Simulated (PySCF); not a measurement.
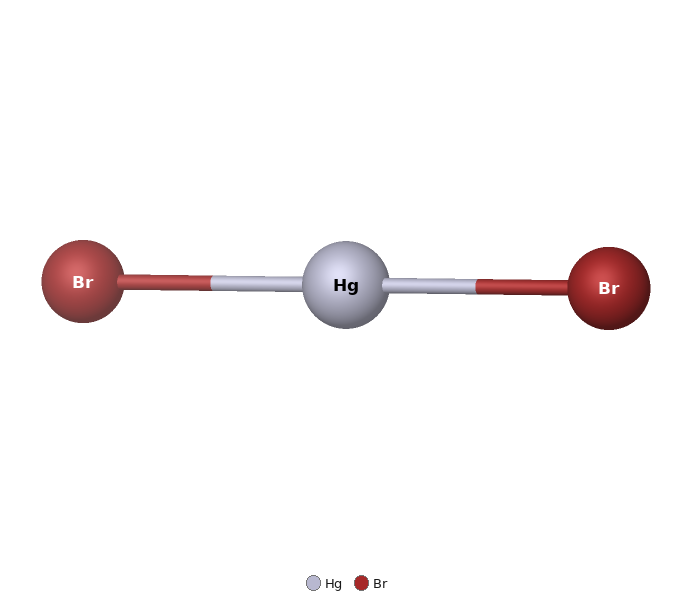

Rendered structure (ball-and-stick style).

The geometry was computed by an optimisation with B3LYP/def2-SVP with core potentials.

Give the formula.

HgBr₂, 3 atoms: 1 mercury and 2 bromine.

How many bonds of each kind are drawn?

2 Br–Hg. Sticks follow a distance rule.

Which point group does it belong to?

D∞h.

More results for the same structure follow; atom numbers are the same in all pictures, views and colours differ.

**Shape**

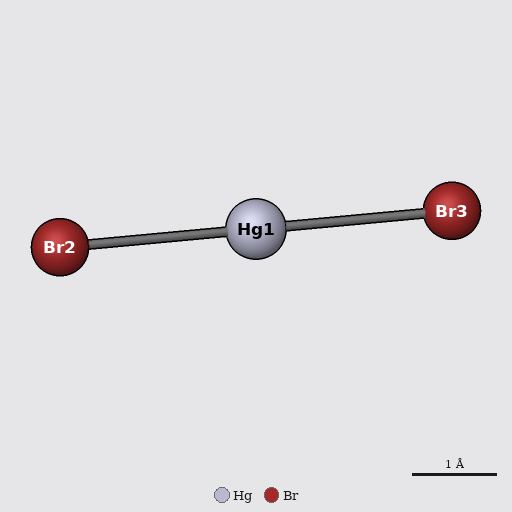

The atoms are numbered.

How are the neighbours of atom 1 arranged?

Hg1 has 2 neighbours (Br2 at 2.44, Br3 at 2.44 Å); the arrangement is linear.

**Electronic properties**

Method: RKS-based B3LYP, Hg def2-SVP with ECP60, Br def2-SVP; scalar-relativistic core potentials; density fitting (PySCF 2.14.0).

Predict the main results.

- HOMO energy (Kohn–Sham orbital): −7.96 eV
- LUMO energy (Kohn–Sham orbital): −2.99 eV
- HOMO–LUMO gap: 4.97 eV
- mean static polarisability: 64.5 bohr³
- ideal-gas entropy at 298 K (rigid rotor, harmonic): 313.6 J/(mol K)
- harmonic zero-point energy: 3.7 kJ/mol

**Vibrations**

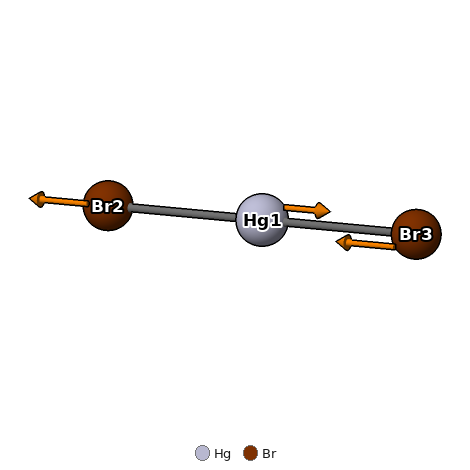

The arrows show one normal mode. Harmonic vibrations computed with RKS-based B3LYP, Hg def2-SVP with ECP60, Br def2-SVP; scalar-relativistic core potentials; density fitting (PySCF 2.14.0) at a stationary point of the same level.

Describe the motion.

Mostly out-of-phase stretching of 2 Hg–Br bonds.

Estimate its harmonic wavenumber.

274 cm⁻¹, symmetry σu+ in D∞h, infrared intensity 27 km/mol; it is mode 4 of 4 counted from the lowest.

**Charges**

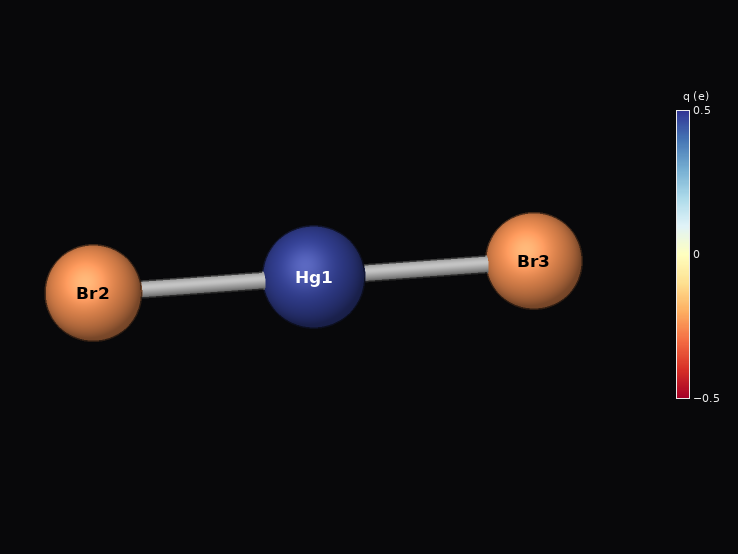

Atoms are coloured by their Mulliken charges. Properties computed with RKS-based B3LYP, Hg def2-SVP with ECP60, Br def2-SVP; scalar-relativistic core potentials; density fitting (PySCF 2.14.0).

Give the Mulliken charges atom by atom.

```csv
atom,value (e)
Hg1,0.48
Br2,−0.24
Br3,−0.24
```

Mulliken values depend strongly on the basis set and can even reverse the polarity of a bond.

Run time: the PySCF run behind this (3 atoms in its input) took 10 s on 4 threads (processor not recorded).
